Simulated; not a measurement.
## Electronic structure of C₃H₂FGa in real space

```yaml
atoms:
  - { symbol: C, position_ang: [0.3660, -0.3007, 0.0994] }
  - { symbol: C, position_ang: [-0.4188, -0.8634, -0.6680] }
  - { symbol: C, position_ang: [1.2936, 0.3721, 0.9976] }
  - { symbol: F, position_ang: [1.4916, -0.3418, 2.1641] }
  - { symbol: Ga, position_ang: [-1.7100, -1.8678, -1.8307] }
  - { symbol: H, position_ang: [2.2716, 0.5071, 0.4994] }
  - { symbol: H, position_ang: [0.9051, 1.3734, 1.2614] }
```

Geometry: r2SCAN-D4/def2-SVP.

Theory: isolated molecule in a Gaussian basis; Kohn-Sham density functional theory, functional PBE0.

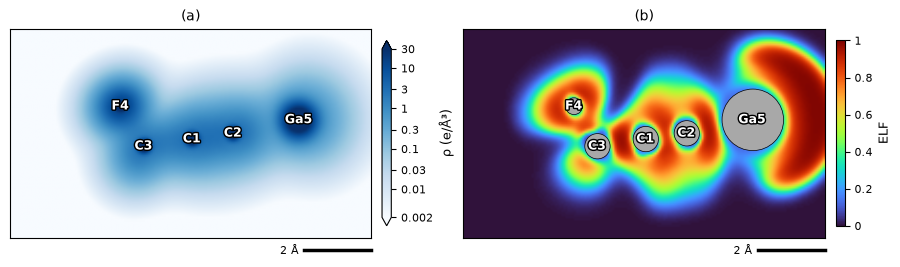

Figure 1. (a) electron density; (b) ELF on the plane of atoms C1, C3 and F4. Grey discs cover the atomic cores in the ELF map.

What does the map show?

Answer. Atoms in the plane: C, F and Ga.
C–C (1.23 Å): ρ is about 2.7 e/Å³ halfway; the ELF peaks at about 0.85 between the atoms; a multiple bond.
C–F (1.38 Å): ρ at the midpoint is about 2.1 e/Å³, with its minimum of 1.7 e/Å³ about 0.5 Å from C; the ELF peaks at about 0.85 between the atoms, as expected for a shared but strongly polarised pair.
C–Ga (2.01 Å): ρ at the midpoint is about 0.69 e/Å³; the ELF peaks at about 0.95 in the valence shell of C, 0.7 Å from its nucleus, and is about 0.45 at the midpoint.
The ELF also peaks beside F4, away from the bonds: lone-pair regions.

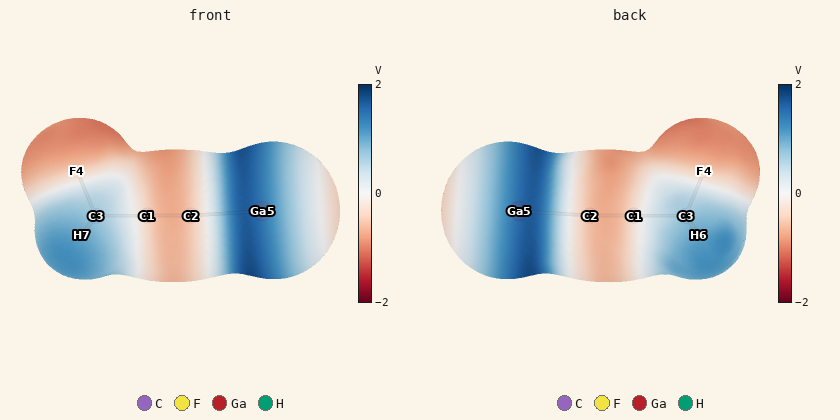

Figure 2. The electrostatic potential painted on the density surface at 0.002 e/bohr³, seen from the front and from behind; red is negative and blue positive.

Which sites attract a positive test charge, and which a negative one?

Answer. A positive charge is drawn to the negative regions and a negative charge to the positive ones. The most negative region (about −1.1 V) lies over F4, the most positive (about +1.8 V) over Ga5.

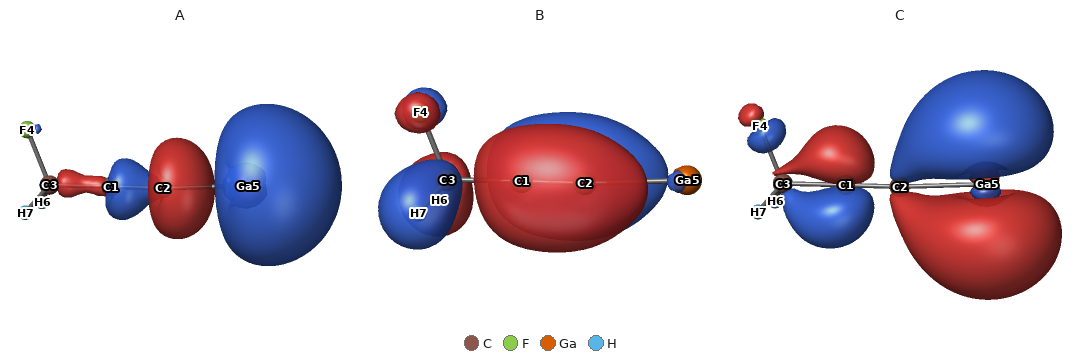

Figure 3. Three frontier orbitals at ±0.08 Å⁻³ᐟ² (blue and red are the two phases), in no order.

Order the three orbitals by energy and name them.

Answer. B is the HOMO−1 (−7.79 eV). By Hirshfeld shares it lies mainly on C2 (about 45 %), C1 (about 35 %), C3 (about 5 %) and Ga5 (about 5 %); π-bonding across C2–C1. A is the HOMO (−6.87 eV). Its weight (Hirshfeld) is mainly on Ga5 (about 75 %) and C2 (about 20 %). C is the LUMO (−1.98 eV). By Hirshfeld shares it lies mainly on Ga5 (about 75 %), C2 (about 10 %) and C1 (about 10 %).

What is the HOMO–LUMO gap?

Answer. 4.89 eV between the orbital energies.

Timing: the run behind this (7 atoms in its input) took 12 s of wall time on 2 threads of Intel Xeon Platinum 8259CL (Skylake/Cascade Lake). Command: `dft run input.yaml --threads 2 --pin off --max-ram 4350MiB --events-out events.jsonl --progress --plain --runs-dir runs`. The host was shared with other jobs. The program was a development build.
